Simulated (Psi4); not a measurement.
## Single-point calculation, with input and output: C₂H₄SSi

The run: single-point calculation of C₂H₄SSi. Method and program: HF/def2-SVPD, RHF (Psi4 1.11).

The geometry comes from this level: PBE0-D4/def2-TZVP.

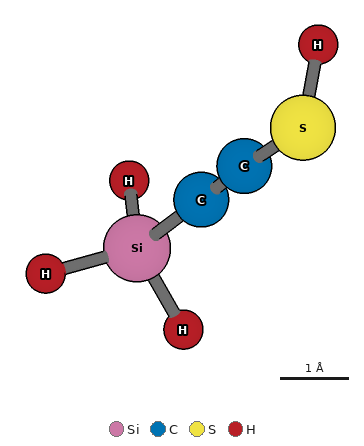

Fig. 1: The structure (ball-and-stick view, seen at a tilt).

## Key numbers

```csv
quantity,value
outcome,converged
total energy,−764.197896 hartree
basis functions,123
HOMO,−9.56 eV
LUMO,1.93 eV
dipole moment,0.98 D
hardware,"1 thread of INTEL XEON PLATINUM @ 2.30GHz (Emerald Rapids), 24 GiB of memory available, shared host"
wall time,1.6 s
peak memory,0.25 GiB
```

## Input (calc.py)
```python
import psi4

psi4.set_memory(1600000000)
psi4.set_num_threads(1)
psi4.set_output_file('c2h4ssi.out', False)

geom = psi4.geometry("""
0 1
Si    -0.315300     1.472200    -0.615100
C     -0.112800    -0.194000     0.079300
C      0.040500    -1.305700     0.541200
S      0.116100    -2.848300     1.189600
H     -1.151000     1.412300    -1.840200
H     -0.967800     2.361000     0.378600
H      1.025200     2.010600    -0.955600
H      1.457300    -2.965300     1.166400
symmetry c1
""")

psi4.set_options(dict(basis='def2-SVPD', scf_type='df', guess='sad'))

result, w = psi4.energy("hf", return_wfn=True)
print(f'hf energy: {result:.10f} Eh')
for k, v in sorted(psi4.core.scalar_variables().items()):
    print(f'{k:45s} {v:18.10f}')
```

Command:
```bash
python calc.py
```

## Output
```
Psi4 1.11 release

   => Loading Basis Set <=

    Name: DEF2-SVPD
    Role: ORBITAL
    Keyword: BASIS

         ---------------------------------------------------------
                                   SCF
                              RHF Reference
                        1 Threads,   1525 MiB Core
         ---------------------------------------------------------

  ==> Geometry <==

    Molecular point group: c1
    Full point group: C1

    Geometry (in Angstrom), charge = 0, multiplicity = 1:

       Center              X                  Y                   Z               Mass
    ------------   -----------------  -----------------  -----------------  -----------------
         SI          -0.251533206221     2.211390080553    -0.922109426781    27.976926534650
         C           -0.049033206221     0.545190080553    -0.227709426781    12.000000000000
         C            0.104266793779    -0.566509919447     0.234190573219    12.000000000000
         S            0.179866793779    -2.109109919447     0.882590573219    31.972071174400
         H           -1.087233206221     2.151490080553    -2.147209426781     1.007825032230
         H           -0.904033206221     3.100190080553     0.071590573219     1.007825032230
         H            1.088966793779     2.749790080553    -1.262609426781     1.007825032230
         H            1.521066793779    -2.226109919447     0.859390573219     1.007825032230

  Running in c1 symmetry.

  Rotational constants: A =      2.20025  B =      0.04505  C =      0.04484 [cm^-1]
  Rotational constants: A =  65961.69912  B =   1350.58382  C =   1344.26387 [MHz]
  Nuclear repulsion =  164.721086815611926

  Charge       = 0
  Multiplicity = 1
  Electrons    = 46
  Nalpha       = 23
  Nbeta        = 23

  ==> Algorithm <==

  SCF Algorithm Type is DF.
  DIIS enabled.
  MOM disabled.
  Fractional occupation disabled.
  Guess Type is SAD.
  Energy threshold   = 1.00e-06
  Density threshold  = 1.00e-06
  Integral threshold = 1.00e-12

  ==> Primary Basis <==

  Basis Set: DEF2-SVPD
    Blend: DEF2-SVPD
    Number of shells: 53
    Number of basis functions: 123
    Number of Cartesian functions: 131
    Spherical Harmonics?: true
    Max angular momentum: 2

   => Loading Basis Set <=

    Name: (DEF2-SVPD AUX)
    Role: JKFIT
    Keyword: DF_BASIS_SCF

  ==> Integral Setup <==

  DFHelper Memory: AOs need 0.057 GiB; user supplied 1.118 GiB.
  SCF_SUBTYPE=INCORE selected. In-core MEM_DF algorithm will be used.
  Using in-core AOs.

  ==> MemDFJK: Density-Fitted J/K Matrices <==

    J tasked:                   Yes
    K tasked:                   Yes
    wK tasked:                   No
    Memory [MiB]:              1144
    Algorithm:                 Core
    Schwarz Cutoff:           1E-12
    Mask sparsity (%):       3.5957
    Fitting Condition:        1E-10

   => Auxiliary Basis Set <=

  Basis Set: (DEF2-SVPD AUX)
    Blend: DEF2-UNIVERSAL-JKFIT
    Number of shells: 150
    Number of basis functions: 478
    Number of Cartesian functions: 568
    Spherical Harmonics?: true
    Max angular momentum: 4

  Minimum eigenvalue in the overlap matrix is 2.2967942879E-05.
  Reciprocal condition number of the overlap matrix is 2.9296611549E-06.
    Using symmetric orthogonalization.

  ==> Pre-Iterations <==

  SCF Guess: Superposition of Atomic Densities via on-the-fly atomic UHF (no occupation information).

   -------------------------
    Irrep   Nso     Nmo
   -------------------------
     A        123     123
   -------------------------
    Total     123     123
   -------------------------

  ==> Iterations <==

                           Total Energy        Delta E     RMS |[F,P]|

   @DF-RHF iter SAD:  -763.45185428105947   -7.63452e+02   0.00000e+00
   @DF-RHF iter   1:  -764.09889389997420   -6.47040e-01   2.74815e-03 ADIIS/DIIS
   @DF-RHF iter   2:  -764.17088067441045   -7.19868e-02   1.63452e-03 ADIIS/DIIS
   @DF-RHF iter   3:  -764.19459110783191   -2.37104e-02   4.26257e-04 ADIIS/DIIS
   @DF-RHF iter   4:  -764.19731964566256   -2.72854e-03   1.97759e-04 ADIIS/DIIS
   @DF-RHF iter   5:  -764.19784651245095   -5.26867e-04   4.31666e-05 DIIS
   @DF-RHF iter   6:  -764.19788855743661   -4.20450e-05   1.37507e-05 DIIS
   @DF-RHF iter   7:  -764.19789405524182   -5.49781e-06   5.89394e-06 DIIS
   @DF-RHF iter   8:  -764.19789563862912   -1.58339e-06   2.74708e-06 DIIS
   @DF-RHF iter   9:  -764.19789611569240   -4.77063e-07   1.11674e-06 DIIS
   @DF-RHF iter  10:  -764.19789619866958   -8.29772e-08   2.30579e-07 DIIS
  Energy and wave function converged.

  ==> Post-Iterations <==

    Orbital Energies [Eh]
    ---------------------

    Doubly Occupied:

       1A    -91.977813     2A    -68.776731     3A    -11.275635
       4A    -11.230689     5A     -9.008262     6A     -6.696694
       7A     -6.695066     8A     -6.692969     9A     -6.143361
      10A     -4.254483    11A     -4.253937    12A     -4.253836
      13A     -1.085978    14A     -0.976678    15A     -0.765679
      16A     -0.667810    17A     -0.566754    18A     -0.544827
      19A     -0.507656    20A     -0.497726    21A     -0.474151
      22A     -0.401345    23A     -0.351457

    Virtual:

      24A      0.071069    25A      0.082809    26A      0.096880
      27A      0.105936    28A      0.111237    29A      0.115481
      30A      0.132881    31A      0.135293    32A      0.157752
      33A      0.170336    34A      0.190074    35A      0.226321
      36A      0.232828    37A      0.236811    38A      0.237173
      39A      0.243120    40A      0.253471    41A      0.253611
      42A      0.284430    43A      0.307407    44A      0.321057
      45A      0.332966    46A      0.341260    47A      0.352274
      48A      0.370108    49A      0.373010    50A      0.391415
      51A      0.392234    52A      0.394019    53A      0.407308
      54A      0.412893    55A      0.418775    56A      0.431617
      57A      0.447492    58A      0.450278    59A      0.475520
      60A      0.489435    61A      0.511446    62A      0.516612
      63A      0.532252    64A      0.566482    65A      0.591989
      66A      0.595060    67A      0.608132    68A      0.615708
      69A      0.646057    70A      0.673323    71A      0.710077
      72A      0.786957    73A      0.806818    74A      0.810634
      75A      0.833117    76A      0.852885    77A      0.908521
      78A      0.940929    79A      0.949566    80A      0.973516
      81A      0.994015    82A      1.002788    83A      1.008360
      84A      1.008627    85A      1.066994    86A      1.123211
      87A      1.176327    88A      1.198936    89A      1.209159
      90A      1.268376    91A      1.290967    92A      1.309661
      93A      1.314019    94A      1.325891    95A      1.386378
      96A      1.400143    97A      1.418763    98A      1.485812
      99A      1.518592   100A      1.694152   101A      1.808057
     102A      1.844154   103A      1.868272   104A      1.886301
     105A      1.938428   106A      1.950770   107A      1.970127
     108A      1.997859   109A      2.016031   110A      2.066733
     111A      2.089144   112A      2.168572   113A      2.180319
     114A      2.332197   115A      2.340183   116A      2.353420
     117A      2.532587   118A      2.561878   119A      2.564819
     120A      2.911820   121A      2.928949   122A      2.976494
     123A      3.647364

    Final Occupation by Irrep:
              A
    DOCC [    23 ]
    NA   [    23 ]
    NB   [    23 ]

  @DF-RHF Final Energy:  -764.19789619866958

   => Energetics <=

    Nuclear Repulsion Energy =            164.7210868156119261
    One-Electron Energy =               -1381.6388865401377188
    Two-Electron Energy =                 452.7199035258562390
    Total Energy =                       -764.1978961986695822

Computation Completed

Properties will be evaluated at   0.000000,   0.000000,   0.000000 [a0]

Properties computed using the SCF density matrix

 Multipole Moments:

 ------------------------------------------------------------------------------------
     Multipole            Electronic (a.u.)      Nuclear  (a.u.)        Total (a.u.)
 ------------------------------------------------------------------------------------

 L = 1.  Multiply by 2.5417464519 to convert [e a0] to [Debye]
 Dipole X            :         -0.2160618            0.5793381            0.3632763
 Dipole Y            :         -5.5368285            5.4067780           -0.1300505
 Dipole Z            :          2.3559240           -2.3206472            0.0352767
 Magnitude           :                                                    0.3874625

 ------------------------------------------------------------------------------------

	total time  =          1 seconds =       0.02 minutes
```

## Standard output
```
hf energy: -764.1978961987 Eh
CURRENT ENERGY                                   -764.1978961987
CURRENT REFERENCE ENERGY                         -764.1978961987
DD SOLVATION ENERGY                                 0.0000000000
HF KINETIC ENERGY                                 763.4784516863
HF POTENTIAL ENERGY                             -1527.6763478850
HF TOTAL ENERGY                                  -764.1978961987
HF VIRIAL RATIO                                     2.0009423246
NUCLEAR REPULSION ENERGY                          164.7210868156
ONE-ELECTRON ENERGY                             -1381.6388865401
PCM POLARIZATION ENERGY                             0.0000000000
PE ENERGY                                           0.0000000000
SCF ITERATION ENERGY                             -764.1978961987
SCF ITERATIONS                                     10.0000000000
SCF TOTAL ENERGY                                 -764.1978961987
TWO-ELECTRON ENERGY                               452.7199035259
```

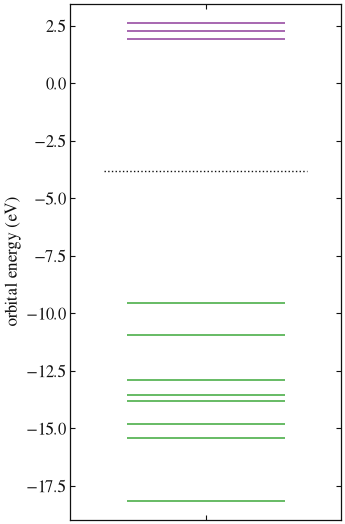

Fig. 2: Orbital energies near the frontier; the dotted line parts filled from empty levels, and levels within 0.02 eV of each other stand side by side. Highest filled −9.56 eV, lowest empty 1.93 eV, 11.49 eV apart.
